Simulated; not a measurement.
# Layer-resolved density of states of 1T-MnF₂ monolayer

The density of states of 1T-MnF₂ monolayer, projected onto the atoms of each layer (PBE-D3(BJ), 18 × 18 k-points in the plane). Symbols along the top name the layers, the dashed line is the valence edge. The brightest or darkest 1 % of values share one colour.

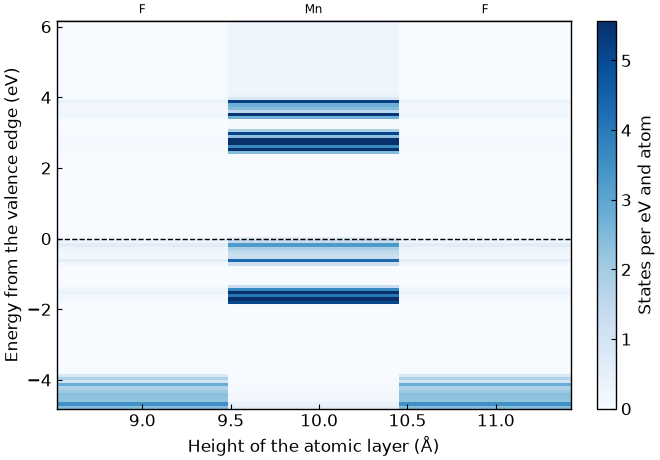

On this mesh of k-points the gap is 2.32 eV, and no layer has states in it. In the top 1 eV of the valence band the Mn layer at 10.0 Å has the most states per atom (1.41 per eV), in the lowest 1 eV of the conduction band the Mn layer at 10.0 Å (3.02). The sheet is a model: the run doesn't tell whether it can be made.

Unless a measurement is named, the values are calculated.

Run time: 50 s on 2 threads of AMD EPYC 7R43 (Zen 3), shared host (SCF, bands and DOS, PBE-D3(BJ), spin-polarised, MnF2, 3 atoms, k-mesh 18×18×1, cutoff 420 eV).
